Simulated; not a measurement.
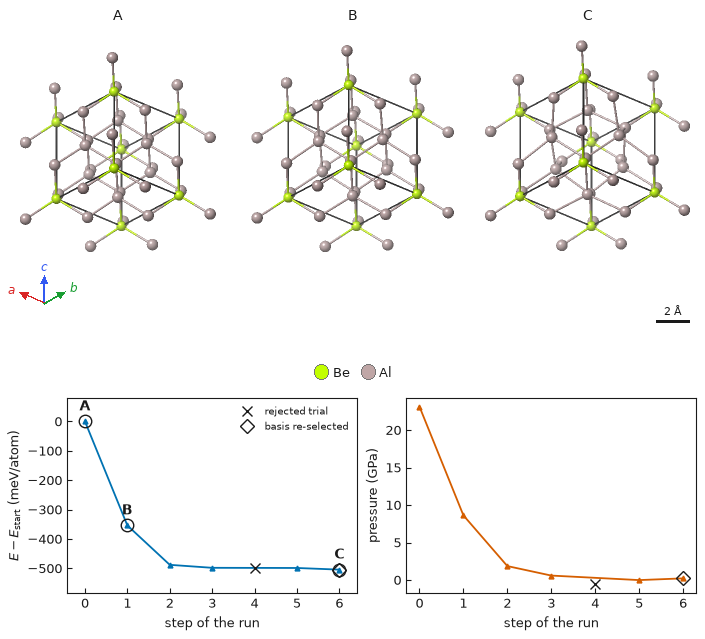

Frames of a relaxation of solid BeAl7 (a generated structure, set up in P-43m) (coarse preliminary run), marked on the history of the run. Style: ball-and-stick. Shown: the cell of the calculation, from a free direction.

Method: DFT PBE, scalar-relativistic, plane waves, PAW.

The input:
```yaml
crystal:
  lattice:
    - [5.33061069, 0.0, 0.0]
    - [0.0, 5.33061069, 0.0]
    - [0.0, 0.0, 5.33061069]
  atoms:
    - { symbol: Be, position: [0.0, 0.0, 0.0] }
    - { symbol: Al, position: [0.25261521, 0.25261521, 0.25261521] }
    - { symbol: Al, position: [0.0, 0.5, 0.5] }
    - { symbol: Al, position: [0.5, 0.5, 0.0] }
    - { symbol: Al, position: [0.5, 0.0, 0.5] }
    - { symbol: Al, position: [0.74738479, 0.25261521, 0.74738479] }
    - { symbol: Al, position: [0.74738479, 0.74738479, 0.25261521] }
    - { symbol: Al, position: [0.25261521, 0.74738479, 0.74738479] }
basis:
  ecutwfc: 420
kpoints:
  mp_grid: { grid: [4, 4, 4] }
hamiltonian:
  xc: pbe
scf:
  occupations: { method: gaussian, width: 0.1 }
  lower_state_search: "off"
output:
  forces: true
  stress: true
  eigenvalues: true
relax:
  adjacent_minimum: "off"
  f_tol: 0.04
  max_steps: 70
  cell: { stress_tol: 0.4 }
```

Command:
```bash
dft run input.yaml --threads 1 --pin off --max-ram 2048MiB --backend cpu --events-out ev --progress --plain --runs-dir out
```

> What happens along the run?

The energy falls by 504 meV per atom in 4 accepted moves (6 points after the start). The largest force component goes from 1.3 to 0.00068 eV/Å. The pressure goes from 23.13 to 0.22 GPa. The line search rejected the trial step at point 4 of the run, counted from 0. At 1 point the geometry stayed and the basis and grid were re-selected for the new cell (energy shift of 5.6 meV per atom at most each time). The largest moves relative to the cell, 0.33 Å, are those of Al2, Al6, Al7 and Al8. Al6 goes along [1 −1 1]. Be stays in place. The drawn cell changes as follows: a = b = c 5.331 → 5.850 Å (+9.7 %); the volume changes by +32.2 %. Among the contacts that change: Al2–Al3 2.300 → 2.651 Å, Be1–Al2 2.332 → 2.228 Å. Bond angles that change, for instance: Al2–Al5–Al6 108.3° → 121.9°, Al3–Al7–Al4 110.0° → 102.6°, Be1–Al7–Al3 108.9° → 115.7°. The space group stays P-43m (No. 215). The run took 20 s on 1 thread of Arm Neoverse V2 (shared host), peak memory 0.34 GiB. Energy changes below include the shifts from bases selected anew. From step 0 to 1: Al atoms move most (0.09 Å), volume +15.4 %, energy −354 meV per atom. From step 1 to 6: Al atoms move most (0.23 Å), volume +14.6 %, energy −150 meV per atom.
